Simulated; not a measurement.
Run report: Co2BiSi2, single-point calculation

The run: single-point calculation of Co2BiSi2 (I4/mmm, 35 atoms in the cell). Method and program: DFT, PBE, plane waves, PAW.

The structure was built on a prototype by a generator; it need not be a known phase.

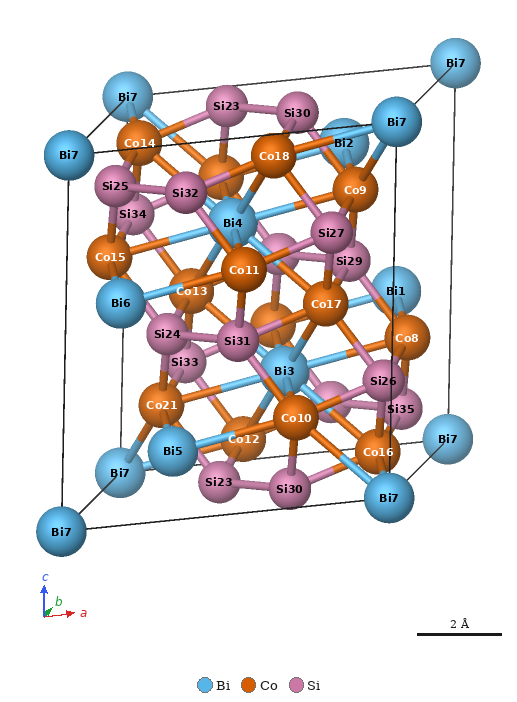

The input geometry (ball-and-stick view of the cell of the calculation, seen slightly off an axis; atoms are numbered from 1 in the order of the input). An atom can appear more than once, as a periodic image.

## The input
```yaml
crystal:
  lattice:
    - [-2.0177605639, -6.0532816916, 4.704200587]
    - [-2.0177605639, -6.0532816916, -4.704200587]
    - [8.0710422555, -4.0355211277, 0.0]
  atoms:
    - { symbol: Bi, position: [0.8571428571, 0.8571428571, 0.4285714286] }
    - { symbol: Bi, position: [0.7142857143, 0.7142857143, 0.8571428571] }
    - { symbol: Bi, position: [0.5714285714, 0.5714285714, 0.2857142857] }
    - { symbol: Bi, position: [0.4285714286, 0.4285714286, 0.7142857143] }
    - { symbol: Bi, position: [0.2857142857, 0.2857142857, 0.1428571429] }
    - { symbol: Bi, position: [0.1428571429, 0.1428571429, 0.5714285714] }
    - { symbol: Bi, position: [1.0, 1.0, 0.0] }
    - { symbol: Co, position: [0.9642857143, 0.4642857143, 0.3571428571] }
    - { symbol: Co, position: [0.8214285714, 0.3214285714, 0.7857142857] }
    - { symbol: Co, position: [0.6785714286, 0.1785714286, 0.2142857143] }
    - { symbol: Co, position: [0.5357142857, 0.0357142857, 0.6428571429] }
    - { symbol: Co, position: [0.3928571429, 0.8928571429, 0.0714285714] }
    - { symbol: Co, position: [0.25, 0.75, 0.5] }
    - { symbol: Co, position: [0.1071428571, 0.6071428571, 0.9285714286] }
    - { symbol: Co, position: [0.0357142857, 0.5357142857, 0.6428571429] }
    - { symbol: Co, position: [0.8928571429, 0.3928571429, 0.0714285714] }
    - { symbol: Co, position: [0.75, 0.25, 0.5] }
    - { symbol: Co, position: [0.6071428571, 0.1071428571, 0.9285714286] }
    - { symbol: Co, position: [0.4642857143, 0.9642857143, 0.3571428571] }
    - { symbol: Co, position: [0.3214285714, 0.8214285714, 0.7857142857] }
    - { symbol: Co, position: [0.1785714286, 0.6785714286, 0.2142857143] }
    - { symbol: Si, position: [0.5118165562, 0.7738977295, 0.5714285714] }
    - { symbol: Si, position: [0.3689594134, 0.6310405866, 1.0] }
    - { symbol: Si, position: [0.2261022705, 0.4881834438, 0.4285714286] }
    - { symbol: Si, position: [0.0832451277, 0.3453263009, 0.8571428571] }
    - { symbol: Si, position: [0.9403879848, 0.202469158, 0.2857142857] }
    - { symbol: Si, position: [0.797530842, 0.0596120152, 0.7142857143] }
    - { symbol: Si, position: [0.6546736991, 0.9167548723, 0.1428571429] }
    - { symbol: Si, position: [0.7738977295, 0.5118165562, 0.5714285714] }
    - { symbol: Si, position: [0.6310405866, 0.3689594134, 1.0] }
    - { symbol: Si, position: [0.4881834438, 0.2261022705, 0.4285714286] }
    - { symbol: Si, position: [0.3453263009, 0.0832451277, 0.8571428571] }
    - { symbol: Si, position: [0.202469158, 0.9403879848, 0.2857142857] }
    - { symbol: Si, position: [0.0596120152, 0.797530842, 0.7142857143] }
    - { symbol: Si, position: [0.9167548723, 0.6546736991, 0.1428571429] }
basis:
  ecutwfc: 420
kpoints:
  mp_grid: { grid: [4, 4, 4] }
hamiltonian:
  xc: pbe
scf:
  occupations: { method: gaussian, width: 0.05 }
  conv_thr: 60
  max_iter: 50
output:
  forces: true
  eigenvalues: true
  stress: true
```

Command:
```bash
dft run input.yaml --threads 8 --pin off --max-ram 14336MiB --backend cpu --events-out ev --progress --plain --runs-dir out
```

## The program's output
```
Error: YAML parse error: error: line 50 column 3: unknown field `conv_thr`, expected one of max_iter, algorithm, n_extra_bands, self_checks, convergence, lower_state_search, omitted_lower_state_checks, lower_solution_reach, mixing, occupations, eigensolver, initial_density, exx
  --> <input>:50:3
   |
48 | scf:
49 |   occupations: { method: gaussian, width: 0.05 }
50 |   conv_thr: 60
   |   ^ unknown field `conv_thr`, expected one of max_iter, algorithm, n_extra_bands, self_checks, convergence, lower_state_search, omitted_lower_state_checks, lower_solution_reach, mixing, occupations, eigensolver, initial_density, exx
51 |   max_iter: 50
52 | output:
   |
```

## What the run reported

- outcome: refused by the program
- space group (tolerance 0.01 Å): I4/mmm (139)
- hardware: 8 threads of Arm Neoverse V2, 24 GiB of memory available, shared host

A setting was made wrong on purpose: a keyword of another program (`scf.conv_thr`). The program refused the input: “YAML parse error: error: line 50 column 3: unknown field `conv_thr`, expected one of max_iter, algorithm, n_extra_bands, self_checks, convergence, lower_state_search, omitted_lower_state_checks, lower_solution_reach, mixing, occupations, eigensolver, initial_density, exx --> <input>:50:3 | 48 | scf: 49 | occupations: …”

Cost: the run behind this (35 atoms in its input) lasted 0.02 s of wall time on 8 threads of Arm Neoverse V2. The machine was shared with other jobs. The program was a development build.
